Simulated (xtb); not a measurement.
# BH2F− (SMILES [BH2-]F): GFN2-xTB

What is the energy change on altering one bond length of BH2F− at GFN2-xTB? 

Program for the calculation: xtb 6.7.1.

1 further run of the same task is left out (set aside as unsound or not needed).

### Step 1. The system as given

The species is BH2F− (4 atoms), meant as a doublet with charge -1. As SMILES, `[BH2-]F`. The coordinates come from a GFN2-xTB relaxation.

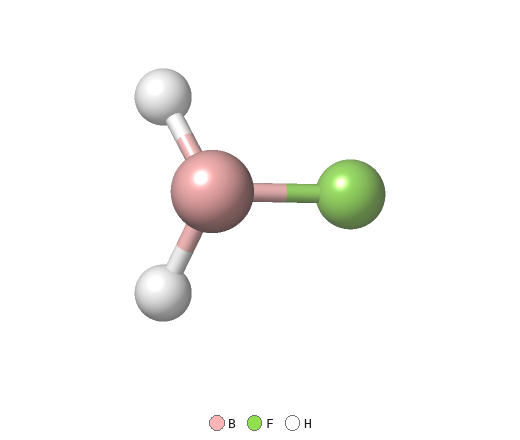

Viewed from a chosen angle; boron pink, fluorine green, hydrogen white.

### Step 2. Energy and forces at GFN2-xTB

Contents of coord:

```
$coord
     -0.163158953600      0.575289324120      0.193470160639  b
      1.950027285263     -0.885941401747      1.385093660306  f
     -2.154930288956     -0.630544916004      0.484128935868  h
      0.368043060032      0.941196993631     -2.062673859552  h
$end
```

The run is started by

```
$ xtb coord -c -1 --uhf 1 --grad --parallel 1 > xtb.out 2> xtb.err
```

The log of the run:

```text
* xtb version 6.7.1
[...]
          :  # basis functions                  10          :
[...]
          :  # electrons                        13          :
[...]
          :  Hamiltonian                  GFN2-xTB          :
[...]
          :  net charge                         -1          :
          :  unpaired electrons                  1          :
[...]
   *** convergence criteria satisfied after 11 iterations ***
[...]
         ::                     SUMMARY                     ::
         :::::::::::::::::::::::::::::::::::::::::::::::::::::
         :: total energy              -7.119404514310 Eh    ::
         :: gradient norm              0.000019728394 Eh/a0 ::
         :: HOMO-LUMO gap              9.933994922243 eV    ::
         ::.................................................::
         :: SCC energy                -7.135293371499 Eh    ::
         :: -> isotropic ES            0.200812053946 Eh    ::
         :: -> anisotropic ES          0.002300052876 Eh    ::
         :: -> anisotropic XC         -0.000155626043 Eh    ::
         :: -> dispersion             -0.001828753556 Eh    ::
         :: repulsion energy           0.015888857189 Eh    ::
         :: add. restraining           0.000000000000 Eh    ::
         :: total charge              -1.000000000000 e     ::
         :::::::::::::::::::::::::::::::::::::::::::::::::::::
[...]
         7        1.0000            0.0450272               1.2253 (HOMO)
         8                          0.4100948              11.1592 (LUMO)
[...]
     #   Z          covCN         q      C6AA      α(0)
     1   5 b        2.509     0.186    20.285     7.841
     2   9 f        0.711    -0.532    15.310     4.620
     3   1 h        0.899    -0.327    28.004     8.280
     4   1 h        0.899    -0.327    28.011     8.281
[...]
     #   Z sym  total        # sym  WBO       # sym  WBO       # sym  WBO
 ---------------------------------------------------------------------------
     1   5 b    2.508 --     3 h    0.879     4 h    0.879     2 f    0.750
     2   9 f    0.768 --     1 b    0.750
     3   1 h    0.893 --     1 b    0.879
     4   1 h    0.893 --     1 b    0.879
 ---------------------------------------------------------------------------
[...]
molecular dipole:
                 x           y           z       tot (Debye)
 q only:       -0.482       0.477      -0.183
   full:       -0.443       0.172      -0.333       1.474
molecular quadrupole (traceless):
[...]
          | TOTAL ENERGY               -7.119404514310 Eh   |
          | GRADIENT NORM               0.000019728394 Eh/α |
          | HOMO-LUMO GAP               9.933994922243 eV   |
           -------------------------------------------------
[...]
```

Standard error:

```text
normal termination of xtb
```

Wall time 0.035 s (1 thread of Intel Xeon Platinum 8259CL at 2.50GHz (Skylake/Cascade Lake), shared host).

### Step 3. The distorted shape, same level

Contents of geom.xyz:

```xyz
4
start
B      0.07174200     0.40013400     0.07931100
F      1.18999200    -0.37311600     0.70989100
H     -1.14034000    -0.33367000     0.25619000
H      0.35284200     0.59376400    -1.11458900
```

The run is started by

```
$ xtb geom.xyz --json -c -1 -u 1 --grad --gfn 2 --parallel 1 > xtb.out 2> xtb.err
```

The log of the run:

```text
* xtb version 6.7.1
[...]
          :  # basis functions                  10          :
[...]
          :  # electrons                        13          :
[...]
          :  Hamiltonian                  GFN2-xTB          :
[...]
          :  net charge                         -1          :
          :  unpaired electrons                  1          :
[...]
   *** convergence criteria satisfied after 11 iterations ***
[...]
         ::                     SUMMARY                     ::
         :::::::::::::::::::::::::::::::::::::::::::::::::::::
         :: total energy              -7.114270101595 Eh    ::
         :: gradient norm              0.028884592482 Eh/a0 ::
         :: HOMO-LUMO gap              7.543852623317 eV    ::
         ::.................................................::
         :: SCC energy                -7.125002475951 Eh    ::
         :: -> isotropic ES            0.191356678182 Eh    ::
         :: -> anisotropic ES          0.004063226328 Eh    ::
         :: -> anisotropic XC          0.000577068064 Eh    ::
         :: -> dispersion             -0.002499026257 Eh    ::
         :: repulsion energy           0.010732374355 Eh    ::
         :: add. restraining           0.000000000000 Eh    ::
         :: total charge              -1.000000000000 e     ::
         :::::::::::::::::::::::::::::::::::::::::::::::::::::
[...]
         7        1.0000            0.0247350               0.6731 (HOMO)
         8                          0.3019665               8.2169 (LUMO)
[...]
     #   Z          covCN         q      C6AA      α(0)
     1   5 B        2.159     0.212    34.496    12.142
     2   9 F        0.711    -0.511    15.018     4.576
     3   1 H        0.549    -0.397    66.403    13.603
     4   1 H        0.899    -0.303    23.175     7.532
[...]
     #   Z sym  total        # sym  WBO       # sym  WBO       # sym  WBO
 ---------------------------------------------------------------------------
     1   5 B    2.491 --     4 H    0.892     3 H    0.822     2 F    0.777
     2   9 F    0.799 --     1 B    0.777
     3   1 H    0.842 --     1 B    0.822
     4   1 H    0.908 --     1 B    0.892
 ---------------------------------------------------------------------------
[...]
molecular dipole:
                 x           y           z       tot (Debye)
 q only:       -0.467       0.431      -0.208
   full:       -0.447       0.101      -0.357       1.475
molecular quadrupole (traceless):
[...]
          | TOTAL ENERGY               -7.114270101595 Eh   |
          | GRADIENT NORM               0.028884592482 Eh/α |
          | HOMO-LUMO GAP               7.543852623317 eV   |
           -------------------------------------------------
[...]
```

Standard error:

```text
normal termination of xtb
```

It took 0.039 s on 1 thread of Intel Xeon Platinum 8259CL at 2.50GHz (Skylake/Cascade Lake), shared host.

### Step 4. Results

At GFN2-xTB:

| quantity | value |
| --- | --- |
| first shape: total energy | -7.11940 Eh |
| first shape: HOMO energy (partly filled) | 1.23 eV |
| first shape: LUMO energy | 11.16 eV |
| first shape: dispersion energy | -4.80 kJ/mol |
| first shape: largest force on an atom | 0.001 eV/Å |
| first shape: mean polarisability (D4 model) | 29.0 bohr³ |
| distorted shape: total energy | -7.11427 Eh |
| distorted shape: HOMO energy (partly filled) | 0.67 eV |
| distorted shape: LUMO energy | 8.22 eV |
| distorted shape: dispersion energy | -6.56 kJ/mol |
| distorted shape: largest force on an atom | 1.142 eV/Å |
| distorted shape: mean polarisability (D4 model) | 37.9 bohr³ |
| energy change with the B1–H3 bond stretched from 1.242 to 1.428 Å | 0.140 eV |

In words: With the B1–H3 bond stretched from 1.242 to 1.428 Å the energy rises by 0.14 eV (13.5 kJ/mol). The HOMO (first shape) lies at positive energy, 1.23 eV: the electron is unbound at this level or held by a compact basis; values depend on the basis. Mulliken charges (distorted shape) run from -0.51 on F2 to +0.21 on B1. The HOMO (distorted shape) lies at positive energy, 0.67 eV: the electron is unbound at this level or held by a compact basis; values depend on the basis.
